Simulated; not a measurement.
## Single-point calculation, with input and output: Co2Si

The run: single-point calculation of Co2Si (P6/mmm, 3 atoms in the cell). Method and program: DFT, PBE, plane waves, PAW, no spin polarisation.

The structure was built on a prototype by a generator; it need not be a known phase. Figures and captions count atoms from 1; the log counts them from 0 in places.

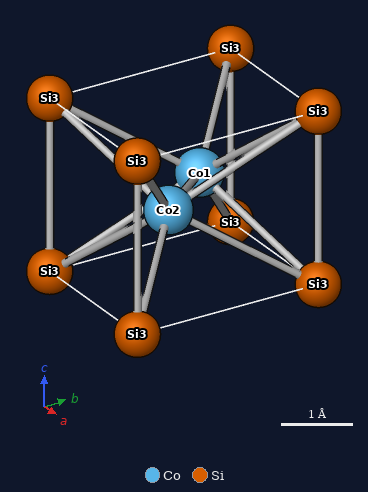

*The structure (ball-and-stick view of the cell of the calculation, seen slightly off an axis; atoms are numbered from 1 in the order of the input).*

The input
```yaml
crystal:
  lattice:
    - [3.8707647574, 0.0, 0.0]
    - [-1.9353823787, 3.352180612, 0.0]
    - [0.0, 0.0, 2.5206327781]
  atoms:
    - { symbol: Co, position: [0.3333333333, 0.6666666667, 0.5] }
    - { symbol: Co, position: [0.6666666667, 0.3333333333, 0.5] }
    - { symbol: Si, position: [0.0, 0.0, 0.0] }
basis:
  ecutwfc: 420
  xc_grid: 4
kpoints:
  mp_grid: { grid: [4, 4, 6] }
hamiltonian:
  xc: pbe
scf:
  occupations: { method: gaussian, width: 0.1 }
output:
  forces: true
  eigenvalues: true
  stress: true
```

Hardware: 1 thread of Intel Xeon (Sapphire Rapids), 192 GiB of memory available, shared host.

Launched with:
```bash
dft run input.yaml --threads 1 --pin off --max-ram 2560MiB --backend cpu --events-out ev --progress --plain --runs-dir out
```

Output
```
Engine: dft, x86_64-unknown-linux-gnu
Pseudopotentials: kind: paw
Pseudopotential: Co, paw, valence charge 17, recommended cutoff 420 eV (normal), Co.paw
Pseudopotential: Si, paw, valence charge 4, recommended cutoff 420 eV (normal), Si.paw
Functional definition: PBE
  parameter kappa = 0.804
  parameter beta = 0.06672455060314922
  exchange = pbe_x(kappa = kappa, mu = beta*pi^2/3)
  correlation = pbe_c(beta = beta)
Crystal: 3 atoms, lattice volume = 32.706 Å³
Basis set: ecut = 420 eV, 645 PW (Γ), exchange–correlation on 108×108×72 points (64 copies of the dense FFT grid, shifted against one another)
Bands: 23, of which v1, the nominal top of the filled ones, is band 19 counted from 1 (18 counted from 0)
Symmetry: 24 space group operations
Space group: P6/mmm (ITA 191), of the structure as read, at distance tolerance 3.2e-5 Å
k-points: 16 of 96
Non-local potential: Co, projectors of the file, l = 0: 3, l = 1: 2, l = 2: 3, l = 3: 1
Non-local potential: Si, projectors of the file, l = 0: 2, l = 1: 2, l = 2: 2
PAW form: soft (Blöchl's): semilocal exchange-correlation on the pseudo side does not see the compensation charge
PAW one-centre angular grid: Co, 590 points (default); XC on 64 Gauss nodes
PAW one-centre angular grid: Si, 110 points (default); XC on 64 Gauss nodes
Initial density: superposition of atomic densities (neutral atoms: chi_scale 0, normalization atom), corrected by the library's trained network
Initial wavefunctions: pseudopotential atomic-orbital guess
Functional: x = pbe(κ = 0.804, μ = 0.2195149727645171), c = pbe(β = 0.06672455060314922)
SCF iter   1: F=—  HF=-10888.043937 eV  |F-HF|=—  |Δ(HF+E_count)|=         —  Δρ=9.86e-3  dr2=1.08e-2  ethr=1.77e-3  ⟨swp⟩=5.4  Hψ=1453  notcnv=0
preconditioner: auto → none  [metal: Δε(μ)=0.081 eV  Ē_g=5.850 eV  σ=0.100 eV  W_gap=0.39  n_scr=8 (ndim 8)  ℏωp=30.5 eV  f_vac=0.000  D(μ)=4.56/eV (n_scr^D=70)  sad-step TF]
SCF iter   2: F=—  HF=-10888.041695 eV  |F-HF|=—  |Δ(HF+E_count)|=   2.24e-3  Δρ=4.04e-3  dr2=4.48e-3  ethr=2.85e-5  ⟨swp⟩=2.2  Hψ=630  notcnv=0
SCF iter   3: F=—  HF=-10888.040822 eV  |F-HF|=—  |Δ(HF+E_count)|=   8.73e-4  Δρ=1.14e-3  dr2=2.82e-4  ethr=1.18e-5  ⟨swp⟩=1.9  Hψ=412  notcnv=0
SCF iter   4: F=—  HF=-10888.040791 eV  |F-HF|=—  |Δ(HF+E_count)|=   3.07e-5  Δρ=1.81e-4  dr2=2.90e-6  ethr=7.42e-7  ⟨swp⟩=2.0  Hψ=480  notcnv=0
SCF iter   5: F=—  HF=-10888.040796 eV  |F-HF|=—  |Δ(HF+E_count)|=   4.99e-6  Δρ=4.61e-5  dr2=1.81e-7  ethr=7.62e-9  ⟨swp⟩=2.5  Hψ=617  notcnv=0
SCF iter   6: F=-10888.040796 eV  HF=-10888.040796 eV  |F-HF|=2.07e-8  |Δ(HF+E_count)|=   6.62e-9  Δρ=1.76e-5  dr2=4.08e-8  ethr=2.63e-10  ⟨swp⟩=5.2  Hψ=1562  notcnv=0
SCF 1 converged in 6 iterations: F = -10888.040796 eV  dr2 = 4.08e-8
  greatest PAW one-centre occupation: 1.000 electrons in one spin orbital (limit 2), on the Co atom at site 1 (counted from 0), in its partial waves of l = 1
```

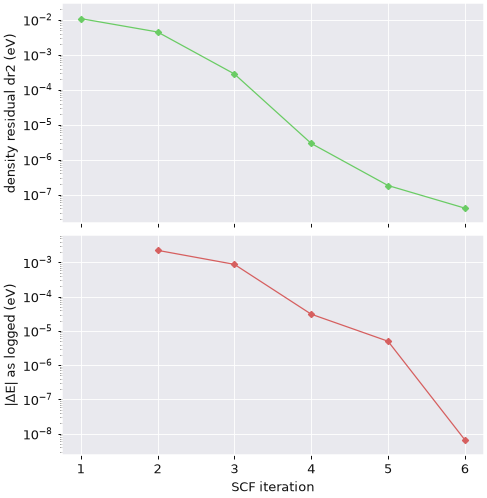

*Convergence of the self-consistent field: density residual dr2 and size of the energy change against the SCF iteration.*

The residual falls at every step.

```
SCF converged after 6 iterations
Free energy (F): -10888.040796 eV
Harris-Foulkes:  -10888.040796 eV  (|F-HF|=2.07e-8)
Internal energy: -10888.016701 eV  (E = F + TS)
E sigma→0 (E₀):  -10888.028749 eV
Entropy (-TS):   -0.024096 eV (-8.032 meV/atom)
Fermi energy:    17.538323 eV
--- Per-component energies (eV) ---
  E_band       = -482.420445
  E_kinetic    = 958.593350
  E_local      = -6840.097493  (includes V_loc(G=0)·N_el)
  E_nonlocal   = 938.335248
  E_hartree    = 2955.960919
  E_xc         = -375.826947
  E_vxc        = -460.900554  (∫ρ·V_xc dr)
  E_paw        = -3548.447519  (= ΣΔE_a)
  E_vpaw       = -990.253383  (= ΣTr[D̂ρ^β])
  E_aug_tail   = 0.000234  (compensation charges beyond the density's cutoff)
  E_ewald      = -4976.534494
  E_smearing   = -0.024096  (= −TS)
  E_closure    = 0.000000  (closes the sum)
  Σ components = -10888.040796   (vs F -10888.040796, Δ=0.00e0)
--- Forces (eV/Å), atoms counted from 1 ---
  atom   1  Co     0.00000000    -0.00000000     0.00000000
  atom   2  Co     0.00000000     0.00000000     0.00000000
  atom   3  Si     0.00000000     0.00000000     0.00000000
  max |Σ_I F_I| component: 1.85e-17 eV/Å
--- Stress (GPa, compression-positive) ---
       -0.174457       0.000000       0.000000
        0.000000      -0.174457       0.000000
        0.000000       0.000000       1.604460
  P = ⅓ Tr σ = 0.4185 GPa (4.185 kbar)
--- Band table (eV; the first three rows and the last of 16) ---
  k-point 0: bands = ["-77.4060", "-77.2973", "-40.9870", "-40.9870", "-40.6450", "-40.6450", "-40.3384", "-40.2623", "4.6497", "12.7773", "12.7773", "13.9246", "15.0473", "15.0473", "15.4390", "16.3402", "16.3402", "17.4122", "17.4122", "19.4025", "20.6179", "20.6179", "20.6665"]
  k-point 1: bands = ["-77.4019", "-77.2936", "-40.9826", "-40.9826", "-40.6418", "-40.6418", "-40.3793", "-40.2990", "5.3006", "13.1083", "13.1083", "14.0775", "14.8927", "14.8927", "15.8898", "15.8898", "16.0704", "17.0509", "17.0509", "19.6881", "20.9488", "20.9489", "21.8253"]
  k-point 2: bands = ["-77.3936", "-77.2862", "-40.9738", "-40.9738", "-40.6355", "-40.6355", "-40.4606", "-40.3720", "7.1847", "13.1494", "13.9858", "13.9858", "14.3284", "14.3284", "15.6396", "15.6396", "16.2222", "16.2222", "17.5288", "18.3338", "21.6581", "21.6581", "21.9041"]
  k-point 15: bands = ["-77.3538", "-77.3181", "-41.0050", "-40.8656", "-40.7382", "-40.5969", "-40.4701", "-40.4392", "10.6434", "11.1926", "13.1014", "13.1831", "14.0818", "14.9521", "15.5732", "16.7002", "16.8200", "17.6840", "17.8044", "17.9888", "18.4805", "20.2510", "20.4458"]
```

Key numbers

```json
{"quantity": "outcome", "value": "converged"}
{"quantity": "space group (tolerance 0.01 Å)", "value": "P6/mmm (191)"}
{"quantity": "electrons treated", "value": "38"}
{"quantity": "free energy", "value": "−10888.0408 eV"}
{"quantity": "Fermi energy", "value": "17.538 eV"}
{"quantity": "gap on the k-point mesh", "value": "none (metallic)"}
{"quantity": "pressure", "value": "0.42 GPa"}
{"quantity": "largest force (length of the vector)", "value": "under 0.001 eV/Å"}
{"quantity": "wall time", "value": "0.99 s"}
{"quantity": "peak memory", "value": "0.35 GiB"}
```

Settings chosen away from the usual ones: basis.xc_grid set to 4; kpoints.mp_grid.grid set to [4, 4, 6] (from [12, 12, 18]). These settings are looser than, or depart from, a standard set-up, so the numbers are not reference values for this system. The run has no spin polarisation, so a magnetic state may lie lower.
